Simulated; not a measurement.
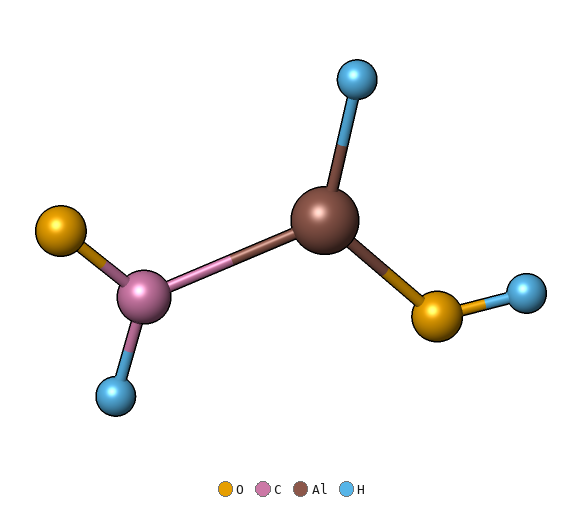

Sticks follow a distance rule. Harmonic vibrations computed with RKS PBE0-D4/def2-TZVP at a stationary point of the same level.

How many imaginary frequencies does it have?

Answer. A minimum: no imaginary frequency, and the lowest mode lies at 48 cm⁻¹.

List the wavenumbers.

Answer. 15 modes: 48, 128, 277, 363, 461, 551, 644, 673, 800, 870, 1383, 1735, 1950, 2800, 3960 cm⁻¹.

Run time: the PBE0-D4/def2-TZVP vibrational analysis behind this (7 atoms in its input) took 73 s on 2 threads of Arm Neoverse V1. The host was shared with other jobs. The program was a development build.
